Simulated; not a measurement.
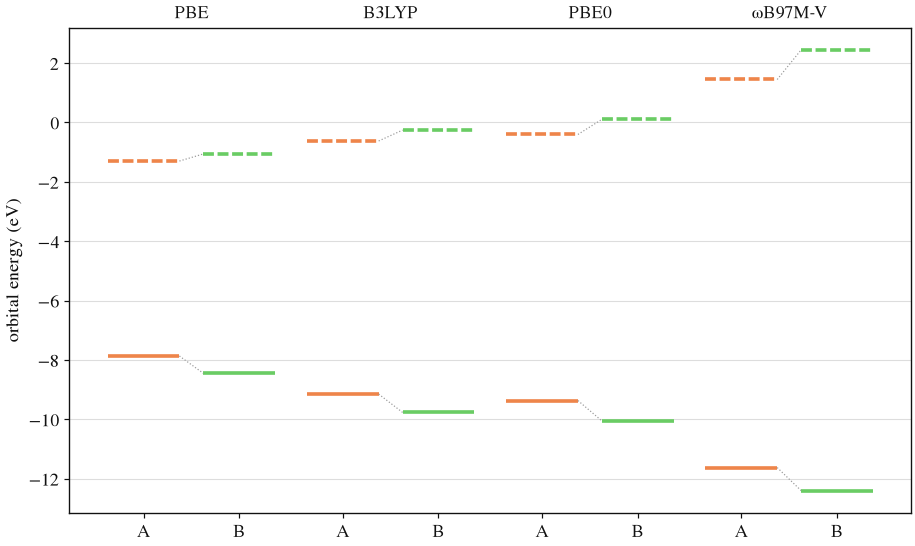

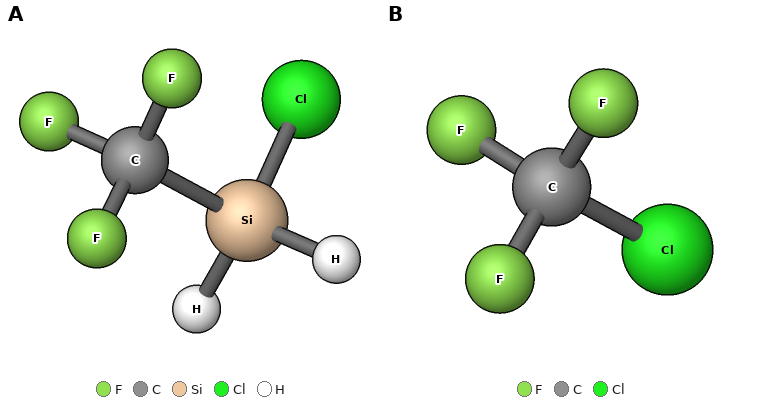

One change: A, CH₂ClF₃Si (SMILES FC(F)(F)[SiH2]Cl), becomes B, CClF₃ (SMILES FC(F)(F)Cl). SiH₂Cl (bound through Si) on C is replaced by Cl. HOMO (solid) and LUMO (dashed) computed in def2-TZVPP at PBE0-D4/def2-TZVP geometries, both minima by their frequencies, gas phase. Empty levels above zero depend strongly on the basis.

Question: What does the change do to HOMO and LUMO?

Answer: PBE: the HOMO falls by 0.58 eV, the LUMO rises by 0.24 eV, and the separation goes from 6.57 to 7.39 eV. B3LYP: the HOMO falls by 0.62 eV, the LUMO rises by 0.37 eV, and the separation goes from 8.53 to 9.51 eV. PBE0: the HOMO falls by 0.68 eV, the LUMO rises by 0.51 eV, and the separation goes from 8.96 to 10.15 eV. ωB97M-V: the HOMO falls by 0.78 eV, the LUMO rises by 1.00 eV, and the separation goes from 13.07 to 14.84 eV.

Question: Do the functionals agree on the effect?

Answer: They agree on the direction for both levels; the HOMO shift lies between −0.78 and −0.58 eV and the LUMO shift between 0.24 and 1.00 eV, while the separations themselves differ by up to 7.5 eV between functionals.
